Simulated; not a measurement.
# Na3SF (built on the sites of a database entry of Ag3SI): following an unstable mode

Aim: this structure of Na3SF (built on the sites of a database entry of Ag3SI) is to be tested for unstable modes, and one is followed downhill.

Method: DFT PBEsol, scalar-relativistic, plane waves, PAW.

The structure was built from a prototype and need not be the compound's stable phase.

## Step 1: The starting structure

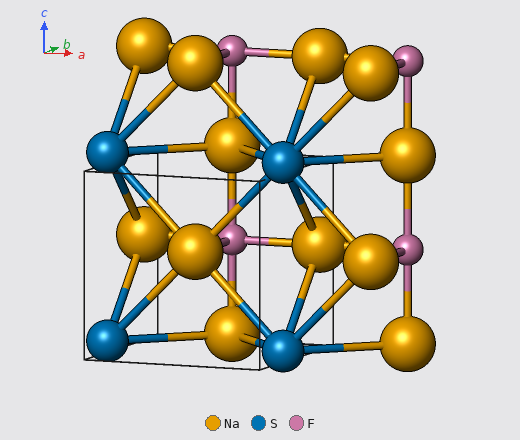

Start, viewed slightly off an axis; sodium orange, sulfur blue, fluorine pink. 2×1×2 cells are drawn.

Structure file:

```cif
data_structure
_symmetry_space_group_name_H-M 'P 1'
_symmetry_Int_Tables_number 1
_cell_length_a 4.3951
_cell_length_b 4.3951
_cell_length_c 4.3951
_cell_angle_alpha 89.995
_cell_angle_beta 89.995
_cell_angle_gamma 89.995
_cell_volume 84.90
loop_
_atom_site_label
_atom_site_type_symbol
_atom_site_fract_x
_atom_site_fract_y
_atom_site_fract_z
_atom_site_occupancy
Na1 Na 0.59368 0.59390 0.09378 1
Na2 Na 0.09378 0.59368 0.59390 1
Na3 Na 0.59390 0.09378 0.59368 1
S4 S 0.09378 0.09378 0.09378 1
F5 F 0.59377 0.59377 0.59377 1
```

## Step 2: Response at finite wavevector

The cell comes from relaxations at this level that are not shown. Stability and thermal properties need the whole zone. Linear response on a 2×2×2 q mesh gives force constants as far as a supercell of that size would, and the tensors from the zone-centre run are typed in so that the long-range dipole term is interpolated apart.

input.yaml reads:

```yaml
crystal:
  lattice:
    - [3.107650265, 1.7942027171, 2.5377251456]
    - [-3.107650265, 1.7942027171, 2.5377251456]
    - [0.0, -3.588405434, 2.5377251456]
  atoms:
    - { symbol: Na, position: [0.593679073, 0.5938957851, 0.0937757488] }
    - { symbol: Na, position: [0.0937757488, 0.593679073, 0.5938957851] }
    - { symbol: Na, position: [0.5938957851, 0.0937757488, 0.593679073] }
    - { symbol: S, position: [0.0937761978, 0.0937761978, 0.0937761978] }
    - { symbol: F, position: [0.5937731954, 0.5937731954, 0.5937731954] }
kpoints:
  mp_grid: { grid: [6, 6, 6] }
hamiltonian:
  xc: pbesol
scf:
  occupations: { method: fixed }
output:
  eigenvalues: true
phonons:
  method: dfpt
  qmesh: [2, 2, 2]
  temperatures: { t_max: 1000, t_step: 50 }
  qpath:
    path:
      - [[0.0, 0.0, 0.0], [0.5, 0.5, 0.5], [0.50008914, 0.49991086, 0.5]]
      - [[0.5, -0.49991086, 0.49991086], [0.5, 0.0, 0.0], [0.0, 0.0, 0.0], [0.49995543, -0.49995543, 0.0]]
      - [[0.50004457, 0.0, 0.49995543], [0.5, 0.0, 0.5], [0.0, 0.0, 0.0]]
    npoints: 10
  non_analytic_term:
    high_frequency_dielectric_tensor: [[3.3955, 0.0, 0.0], [0.0, 3.3955, 0.0], [0.0, 0.0, 3.3958]]
    born_effective_charges:
      - { species: Na, tensor: [[1.2181, 0.0, 0.0], [0.0, 0.955, 0.1859], [0.0, 0.1859, 1.0872]] }
      - { species: Na, tensor: [[1.0208, -0.1139, -0.161], [-0.1139, 1.1523, -0.093], [-0.161, -0.093, 1.0872]] }
      - { species: Na, tensor: [[1.0208, 0.1139, 0.161], [0.114, 1.1523, -0.0929], [0.161, -0.093, 1.0872]] }
      - { species: S, tensor: [[-1.9696, 0.0001, 0.0], [-0.0001, -1.9696, 0.0], [0.0, 0.0, -1.9715]] }
      - { species: F, tensor: [[-1.29, 0.0, 0.0], [0.0, -1.29, 0.0], [0.0, 0.0, -1.2901]] }
    source: "zone-centre run at this cell"
```

Launch:

```console
$ dft run input.yaml --threads 8 --pin off --max-ram 14336MiB --backend cpu --events-out ev --progress --plain --runs-dir out
```

Numbers of over 12 decimals in the logs are rounded to 6 here.

The program printed:

```text
Warning: phonons: the dynamical matrix that this run interpolates holds no multipole term above the dipole-dipole one, and a site of this crystal is no centre of inversion, so its interpolated transverse optical and acoustic branches and sound speeds can stay off near Gamma, and the density of states and the thermodynamics with them. What a run solves at a wave vector of phonons.qpoints, Gamma apart, where the deck admits one, is free of this, and under fd what a larger phonons.supercell samples
Engine: dft, x86_64-unknown-linux-gnu
Pseudopotentials: kind: paw
Pseudopotential: Na, paw, valence charge 9, recommended cutoff 420 eV (normal), Na.paw
Pseudopotential: S, paw, valence charge 6, recommended cutoff 420 eV (normal), S.paw
Pseudopotential: F, paw, valence charge 7, recommended cutoff 420 eV (normal), F.paw
Functional definition: PBEsol
  exchange = pbesol_x
  correlation = pbesol_c
Crystal: 5 atoms, lattice volume = 84.898 Å³
Basis set: ecut = 420 eV, 1647 PW (Γ), exchange–correlation on 60×60×60 points (8 copies of the dense FFT grid, shifted against one another)
Bands: 25, of which v1, the nominal top of the filled ones, is band 20 counted from 1 (19 counted from 0)
Symmetry: 3 space group operations
k-points: 40 of 216 (time reversal used)
Non-local potential: Na, projectors of the file, l = 0: 3, l = 1: 2, l = 2: 1
Non-local potential: S, projectors of the file, l = 0: 2, l = 1: 2, l = 2: 2
Non-local potential: F, projectors of the file, l = 0: 2, l = 1: 2, l = 2: 1
PAW form: soft (Blöchl's): semilocal exchange-correlation on the pseudo side does not see the compensation charge
PAW frozen core: Na, regenerated for the run's functional, and the local potential with it (the file was generated under x = pbe(κ = 0.804, μ = 0.219515), c = pbe(β = 0.066725))
PAW frozen core: S, regenerated for the run's functional, and the local potential with it (the file was generated under x = pbe(κ = 0.804, μ = 0.219515), c = pbe(β = 0.066725))
PAW frozen core: F, regenerated for the run's functional, and the local potential with it (the file was generated under x = pbe(κ = 0.804, μ = 0.219515), c = pbe(β = 0.066725))
PAW one-centre angular grid: Na, 110 points (default); XC on 64 Gauss nodes
PAW one-centre angular grid: S, 110 points (default); XC on 64 Gauss nodes
PAW one-centre angular grid: F, 110 points (default); XC on 64 Gauss nodes
Initial density: superposition of atomic densities (neutral atoms: chi_scale 0, normalization atom), corrected by the library's trained network
Initial wavefunctions: pseudopotential atomic-orbital guess
Functional: x = pbesol(κ = 0.804, μ = 0.123457), c = pbesol(β = 0.046)
SCF iter   1: F=—  HF=-6118.530663 eV  |F-HF|=—  |Δ(HF+E_count)|=         —  Δρ=8.76e-3  dr2=5.28e-2  ethr=1.77e-3  ⟨swp⟩=4.6  Hψ=3691  notcnv=0  defer=104
preconditioner: auto → Resta (q_TF=auto, 2.407 Å⁻¹)  ε∞=2.2  [insulator: Δε(μ)=2.435 eV  Ē_g=20.867 eV  n_scr=18 (ndim 8)  ℏωp=22.8 eV  f_vac=0.000  ε∞_Penn≈2.2]
SCF iter   2: F=—  HF=-6118.513985 eV  |F-HF|=—  |Δ(HF+E_count)|=   1.67e-2  Δρ=3.22e-3  dr2=4.45e-3  ethr=1.32e-4  ⟨swp⟩=2.0  Hψ=2080  notcnv=0  defer=113
SCF iter   3: F=—  HF=-6118.513079 eV  |F-HF|=—  |Δ(HF+E_count)|=   9.06e-4  Δρ=8.57e-4  dr2=8.15e-4  ethr=1.11e-5  ⟨swp⟩=2.0  Hψ=1724  notcnv=0  defer=113
SCF iter   4: F=—  HF=-6118.513033 eV  |F-HF|=—  |Δ(HF+E_count)|=   4.65e-5  Δρ=3.44e-4  dr2=1.24e-4  ethr=2.04e-6  ⟨swp⟩=2.0  Hψ=1226  notcnv=0  defer=116
SCF iter   5: F=—  HF=-6118.513040 eV  |F-HF|=—  |Δ(HF+E_count)|=   7.47e-6  Δρ=5.13e-5  dr2=1.92e-6  ethr=3.11e-7  ⟨swp⟩=2.0  Hψ=1240  notcnv=0  defer=40
SCF iter   6: F=—  HF=-6118.513042 eV  |F-HF|=—  |Δ(HF+E_count)|=   2.36e-6  Δρ=1.49e-5  dr2=1.68e-7  ethr=4.80e-9  ⟨swp⟩=2.3  Hψ=1626  notcnv=0  defer=40
SCF iter   7: F=—  HF=-6118.513043 eV  |F-HF|=—  |Δ(HF+E_count)|=   8.01e-8  Δρ=2.03e-6  dr2=2.46e-9  ethr=4.20e-10  ⟨swp⟩=3.0  Hψ=1760  notcnv=0  defer=40
SCF iter   8: F=—  HF=-6118.513043 eV  |F-HF|=—  |Δ(HF+E_count)|=   3.85e-9  Δρ=3.06e-7  dr2=5.80e-11  ethr=6.14e-12  ⟨swp⟩=2.5  Hψ=1535  notcnv=0  defer=40
SCF iter   9: F=-6118.513043 eV  HF=-6118.513043 eV  |F-HF|=1.82e-12  |Δ(HF+E_count)|=  5.37e-11  Δρ=3.73e-8  dr2=1.05e-12  ethr=1.00e-12  ⟨swp⟩=10.2  Hψ=5032  notcnv=0
SCF 1 converged in 9 iterations: F = -6118.513043 eV  dr2 = 1.05e-12
  greatest PAW one-centre occupation: 0.999 electrons in one spin orbital (limit 2), on the Na atom at site 2 (counted from 0), in its partial waves of l = 0
NSCF: frozen V_eff on 40 k-points
NSCF: frozen V_eff on 112 k-points
DFPT response loops at q = (0, 0, 0) (fractional): preconditioner auto → none (the input reference at scf.mixing.eps_inf says where Resta's filter doesn't serve); β = 0.50; Broyden in place of MSR1
NSCF: frozen V_eff on 224 k-points
DFPT response loops at q = (0, 0, -0.5) (fractional): preconditioner auto → Resta (q_TF=auto, 2.407 Å⁻¹)  ε∞=5.0 (no band partly filled); β = 1.00, the filter's whole step (`scf.mixing.beta` (0.50) is not read by the response loops at its default; to damp them type it under 1.00, their step now; it binds the ground state too); Broyden in place of MSR1
NSCF: frozen V_eff on 224 k-points
DFPT response loops at q = (0, -0.5, -0.5) (fractional): mixed as the last ones told, above
NSCF: frozen V_eff on 224 k-points
DFPT response loops at q = (-0.5, -0.5, -0.5) (fractional): mixed as the last ones told, above
SCF converged after 9 iterations
Free energy (F): -6118.513043 eV
Harris-Foulkes:  -6118.513043 eV  (|F-HF|=1.82e-12)
Internal energy: -6118.513043 eV  (E = F + TS)
E sigma→0 (E₀):  -6118.513043 eV
Fermi energy:    3.686552 eV
--- Per-component energies (eV) ---
  E_band       = -659.840612
  E_kinetic    = 677.839317
  E_local      = -4639.136543  (includes V_loc(G=0)·N_el)
  E_nonlocal   = 450.276060
  E_hartree    = 1689.506260
  E_xc         = -291.916664
  E_vxc        = -340.398975  (∫ρ·V_xc dr)
  E_paw        = -1538.122914  (= ΣΔE_a)
  E_vpaw       = -187.434791  (= ΣTr[D̂ρ^β])
  E_aug_tail   = 0.001769  (compensation charges beyond the density's cutoff)
  E_ewald      = -2467.228801
  E_core_change = 0.268473  (= ΣΔE_core)
  E_smearing   = -0.000000  (= −TS)
  E_closure    = 0.000000  (closes the sum)
  Σ components = -6118.513043   (vs F -6118.513043, Δ=0.00e0)
--- Band table (eV; the first three rows and the last of 40) ---
  k-point 0: bands = [... 16 lower, -0.9226, 3.5469, 3.5469, 3.5470, 6.1327, 9.1666, 9.1666, 13.2829, ... 1 higher]
  k-point 1: bands = [... 16 lower, -0.9196, 2.9954, 3.5508, 3.5509, 6.6893, 9.3151, 9.6766, 12.5841, ... 1 higher]
  k-point 2: bands = [... 16 lower, -0.9130, 2.2270, 3.5588, 3.5589, 7.5847, 9.6653, 10.3374, 11.8647, ... 1 higher]
  k-point 39: bands = [... 16 lower, -1.2144, 2.5763, 2.5766, 2.5766, 9.3670, 9.3682, 9.3682, 11.9365, ... 1 higher]
--- Phonons (Γ-DFPT): 7 representative perturbations + reference (Σ response iterations 22) ---
  ASR residual: 4.404e-3 → 0.000e0 eV/Å²; symmetrization residual: 3.431e-6 eV/Å²
  ASR residual per site (eV/Å²): 4.14e-3 3.11e-3 3.11e-3 3.57e-6 4.40e-3
  Γ frequencies (cm⁻¹): 0.00 0.00 0.00 82.38 82.40 82.40 109.00 109.10 109.10 203.38 203.38 203.40 363.16 363.16 363.18
--- Phonons (arbitrary-q DFPT): 4 irreducible q on the 2×2×2 mesh ---
  q = [0.0000, 0.0000, 0.0000] (star 1, of the zone-centre solve; hermiticity 7.87e-7, symmetrization 2.79e-7): -0.00 -0.00 -0.00 82.38 82.40 82.40 109.00 109.10 109.10 203.38 203.38 203.40 363.16 363.16 363.18
  q = [0.0000, 0.0000, -0.5000] (star 3, 15 solved perturbations on 112 of 216 k-point pairs; hermiticity 9.92e-7, symmetrization 4.48e-14): 68.42 68.44 94.43 101.14 101.23 105.57 105.57 176.86 179.11 187.04 187.06 303.15 329.13 362.54 362.55
  q = [0.0000, -0.5000, -0.5000] (star 3, 15 solved perturbations on 112 of 216 k-point pairs; hermiticity 5.47e-7, symmetrization 5.84e-14): -69.78 93.56 99.48 99.55 105.95 105.96 159.09 159.09 164.32 211.05 254.51 295.61 295.61 337.21 361.98
  q = [-0.5000, -0.5000, -0.5000] (star 1, 7 solved perturbations in 640 linear systems a pass and spin channel, the states on 112 of 216 k-point pairs; hermiticity 6.72e-7, symmetrization 1.16e-7): -69.55 -69.55 -69.50 135.39 135.47 135.47 185.55 185.55 185.57 254.31 254.31 293.03 293.03 293.04 359.44
  sum rule: each row above includes the acoustic sum rule's correction from the zone centre's row sums; it moved no ω² by more than (8.56 cm⁻¹)²
  mesh force constants: q→R imaginary residual 0.00e0; ASR residual 4.404e-3 → 0.000e0 eV/Å²; symmetrization residual 5.329e-15 eV/Å²
  interpolated dispersion: 74 rows × 15 modes
  density of states and harmonic sums: on the 14×14×14 q-mesh, interpolated from the force constants of a 2×2×2 supercell (with the dipole–dipole term of supplied tensors)
  largest difference from the sums on the solved wave vectors: F 1.06e-1 eV, S 1.37e-4 and C_V 3.11e-5 eV/K
  zero-point energy: 0.167064 eV/cell   skipped modes (ω ≤ 0): 359, of them read as no rigid motion or as one in doubt: 356 (7.617e-1 modes/cell left out, lowest -69.78 cm⁻¹)   left out of the sums: 5.09e-2 of the cell's modes: C_V's classical limit lies that fraction below 3 k_B per atom; for a crystal, a wire or a layer, F and S can be off by more, and a phonons.interpolated_qmesh denser along its periods is the remedy for the sampling
```

Run time: 62 s. Hardware: 8 threads of Intel Xeon 6975P-C (Granite Rapids), shared host; peak memory 0.98 GiB; 7.4 min of CPU time.

Reading the cycles: dr2 is the Hartree energy of the density residual (eV), the measure of convergence; HF is the Harris–Foulkes estimate of the energy, which meets the free energy F at convergence.

This step gave:

- gap on the k-mesh: 2.446 eV
- volume per atom: 16.98 Å³
- sum-rule residual before enforcement: 0.004404 eV/Å²
- lowest frequency on the path: -69.78 cm⁻¹
- point group: 3
- highest frequency on the path or at a solved wavevector: 392.4 cm⁻¹
- highest optical mode at the zone centre (no LO-TO term): 363.2 cm⁻¹
- lowest optical zone-centre mode: 82.38 cm⁻¹
- lowest mode on the q mesh (acoustic modes at Γ apart): -69.78 cm⁻¹

Frequencies (cm⁻¹) solved at each irreducible wavevector; negative means imaginary. Frequencies by wavevector, by row:

```
q in reciprocal lattice units  star  mode 1  mode 2  mode 3  mode 4  mode 13  mode 14  mode 15
                        0 0 0     1       0       0       0    82.4    363.2    363.2    363.2
                     0 0 -0.5     3    68.4    68.4    94.4   101.1    329.1    362.5    362.6
                  0 -0.5 -0.5     3   -69.8    93.6    99.5    99.5    295.6    337.2      362
               -0.5 -0.5 -0.5     1   -69.5   -69.5   -69.5   135.4      293      293    359.4
```

Interpolated from a 2×2×2 q mesh, rough between the solved points, with the LO-TO term (at Γ the limit along the path; where Γ stands inside the path, tables give the limit on arrival). The phonon branches at the labelled points (cm⁻¹):

```
     point  branch 1  branch 2  branch 3  branch 4  branch 12  branch 13  branch 14  branch 15
         Γ         0         0         0        82        239        363        363        392
         T       -70       -70       -70       135        293        293        293        359
        H2       -70       -70       -70       135        293        293        293        359
jump to H0       -70       -70       -70       135        293        293        293        359
         L        68        68        94       101        303        329        362        363
         Γ         0         0         0        82        239        363        363        392
        S0       -70        94       100       100        296        296        337        362
jump to S2       -70        94       100       100        296        296        337        362
         F       -70        94       100       100        296        296        337        362
         Γ         0         0         0        82        239        363        363        392
```

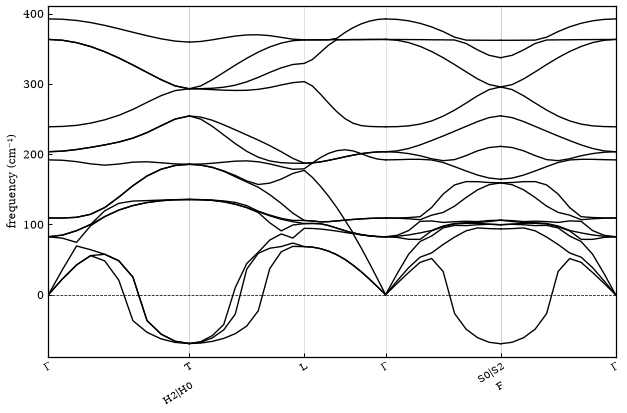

Phonon branches along the path.

Symmetry leaves 4 wavevectors to solve. The lowest mode among them, the acoustic zeros apart, lies at q = (0, -0.5, -0.5) and is imaginary, 69.8i cm⁻¹, so the energy falls along it.

## Step 3: The mode frozen in, largest atomic shift 0 Å

The mode followed lies at q = (-0.5, -0.5, -0.5) with frequency 69.5i cm⁻¹ and is 3-fold degenerate, one of the unstable modes though not the softest. At small amplitude the distorted cell has space group no. 167 by a symmetry search on the positions. The undistorted cell that holds it gives the zero of energy on the same k mesh.

System of this step: Na3SF (built on the sites of a database entry of Ag3SI). The structure is cubic, space group Pm-3m (No. 221). Conventional cell: a = 4.395 Å, b = 4.395 Å, c = 4.395 Å, α = 90.00°, β = 90.00°, γ = 90.00°. Nearest to Na lie 2 F at 2.20 Å and 4 S at 3.11 Å and 8 Na at 3.11 Å. Nearest to S lie 12 Na at 3.11 Å. F has 6 Na at 2.20 Å nearest. Farther neighbours and most contacts between anions are not listed.

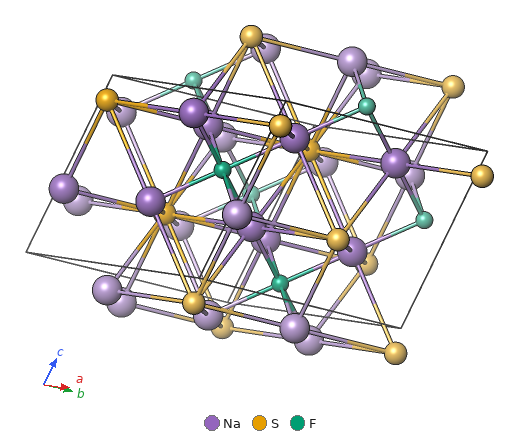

The cell of this step (sodium purple, sulfur orange, fluorine teal). Some periodic images of atoms are drawn too.

input.yaml reads:

```yaml
crystal:
  lattice:
    - [-3.107650265, -5.3826081511, 1.0e-10]
    - [-6.21530053, 0.0, 0.0]
    - [0.0, -3.5884054342, -5.0754502911]
  atoms:
    - { symbol: Na, position: [0.0937757488, 0.4532204816, 0.8593246965] }
    - { symbol: Na, position: [0.0937757488, 0.9532204816, 0.3593246965] }
    - { symbol: Na, position: [0.5938957851, 0.4530037696, 0.8593246965] }
    - { symbol: Na, position: [0.5938957851, 0.9530037696, 0.3593246965] }
    - { symbol: Na, position: [0.593679073, 0.9531004453, 0.8593246965] }
    - { symbol: Na, position: [0.593679073, 0.4531004453, 0.3593246965] }
    - { symbol: S, position: [0.0937761978, 0.4531119011, 0.3593357034] }
    - { symbol: S, position: [0.0937761978, 0.9531119011, 0.8593357034] }
    - { symbol: F, position: [0.5937731954, 0.2031134023, 0.6093402069] }
    - { symbol: F, position: [0.5937731954, 0.7031134023, 0.1093402069] }
kpoints:
  mp_grid: { grid: [6, 6, 6] }
hamiltonian:
  xc: pbesol
scf:
  occupations: { method: gaussian, width: 0.02 }
output:
  forces: true
  stress: true
  eigenvalues: true
```

The program printed:

```text
[...]
Crystal: 10 atoms, lattice volume = 169.797 Å³
Basis set: ecut = 420 eV, 3287 PW (Γ), exchange–correlation on 90×90×90 points (8 copies of the dense FFT grid, shifted against one another)
Bands: 50, of which v1, the nominal top of the filled ones, is band 40 counted from 1 (39 counted from 0)
Symmetry: 6 space group operations
[...]
k-points: 40 of 216 (time reversal used)
[...]
k-point 0: bands = [... 36 lower, 2.5761, 3.5464, 3.5464, 3.5465, 6.1326, 9.1664, 9.1664, 9.3669, ... 5 higher]
  k-point 1: bands = [... 36 lower, 2.6226, 3.2792, 3.4494, 3.4494, 6.6117, 9.2078, 9.4248, 9.4252, ... 5 higher]
  k-point 2: bands = [... 36 lower, 2.7575, 2.8954, 3.2205, 3.2206, 7.6247, 9.0942, 10.0134, 10.0136, ... 5 higher]
  k-point 39: bands = [... 36 lower, 2.9403, 2.9403, 3.5200, 3.5200, 8.6788, 8.6788, 9.3049, 9.3049, ... 5 higher]
[key lines of the parts left out:]
SCF converged after 7 iterations
Free energy (F): -12237.026629 eV
Fermi energy:    4.909393 eV
P = ⅓ Tr σ = -0.0024 GPa (-0.024 kbar)
```

Run time: 1.7 s. Hardware: 8 threads; peak memory 0.76 GiB; 12 s of CPU time.

This step gave:

* pressure: -0.002447 GPa
* gap on the k-mesh: 2.447 eV
* energy from the undistorted cell: 0 meV/atom

At this level the gap is 2.45 eV on the k-mesh of the self-consistent run, which can miss the band edges.

## Step 4: The mode frozen in, largest atomic shift 0.32 Å

The atoms are moved along the unstable eigenvector, the largest shift by 0.32 Å, with the cell fixed.

input.yaml reads:

```yaml
crystal:
  lattice:
    - [-3.107650265, -5.3826081511, 1.0e-10]
    - [-6.21530053, 0.0, 0.0]
    - [0.0, -3.5884054342, -5.0754502911]
  atoms:
    - { symbol: Na, position: [0.0937757263, 0.5047063379, 0.859324702] }
    - { symbol: Na, position: [0.0937757713, 0.9017346254, 0.3593246911] }
    - { symbol: Na, position: [0.645381636, 0.4015179358, 0.859324702] }
    - { symbol: Na, position: [0.5424099343, 1.0044896034, 0.3593246911] }
    - { symbol: Na, position: [0.5421932338, 0.9531004283, 0.859324702] }
    - { symbol: Na, position: [0.6451649123, 0.4531004624, 0.3593246911] }
    - { symbol: S, position: [0.093776184, 0.453111908, 0.359335724] }
    - { symbol: S, position: [0.0937762115, 0.9531118942, 0.8593356827] }
    - { symbol: F, position: [0.5937602457, 0.2031198771, 0.6093596314] }
    - { symbol: F, position: [0.593786145, 0.7031069275, 0.1093207825] }
kpoints:
  mp_grid: { grid: [6, 6, 6] }
hamiltonian:
  xc: pbesol
scf:
  occupations: { method: gaussian, width: 0.02 }
output:
  forces: true
  stress: true
  eigenvalues: true
```

The program printed:

```text
[...]
Crystal: 10 atoms, lattice volume = 169.797 Å³
Basis set: ecut = 420 eV, 3287 PW (Γ), exchange–correlation on 90×90×90 points (8 copies of the dense FFT grid, shifted against one another)
Bands: 50, of which v1, the nominal top of the filled ones, is band 40 counted from 1 (39 counted from 0)
Symmetry: 3 space group operations
[...]
k-points: 40 of 216 (time reversal used)
[...]
k-point 0: bands = [... 36 lower, 2.5433, 3.4701, 3.4701, 3.4999, 6.1267, 9.1293, 9.1293, 9.3165, ... 5 higher]
  k-point 1: bands = [... 36 lower, 2.5881, 3.2368, 3.3783, 3.3783, 6.6084, 9.1904, 9.3647, 9.3647, ... 5 higher]
  k-point 2: bands = [... 36 lower, 2.7110, 2.8607, 3.1601, 3.1602, 7.6318, 9.0904, 9.8870, 9.8871, ... 5 higher]
  k-point 39: bands = [... 36 lower, 2.8972, 2.8980, 3.4609, 3.4610, 8.6469, 8.6469, 9.2462, 9.2464, ... 5 higher]
[key lines of the parts left out:]
SCF converged after 7 iterations
Free energy (F): -12237.090119 eV
Fermi energy:    4.875759 eV
P = ⅓ Tr σ = 0.4647 GPa (4.647 kbar)
```

The job ended after 1.7 s (8 threads; peak memory 0.78 GiB; 11 s of CPU time).

Numbers from this step:

```
pressure                         : 0.4647 GPa
gap on the k-mesh                : 2.502 eV
energy from the undistorted cell : -6.349 meV/atom
```

The energy, extrapolated to zero smearing, is -6.35 meV/atom against the undistorted cell.

The run ends at a pressure of 0.46 GPa, with forces up to 0.0022 eV/Å.

(Continued in part 2 of 2.)

[Logs are printed without paths, hosts, clocks, repeated set-up lines and the standing remarks that a program may print on its own settings, such as how far it seeks lower states.]

[Hosts, paths, dates, database ids (printed as entryN), source tags and the programs' standing remarks are cut or masked in the printed files.]
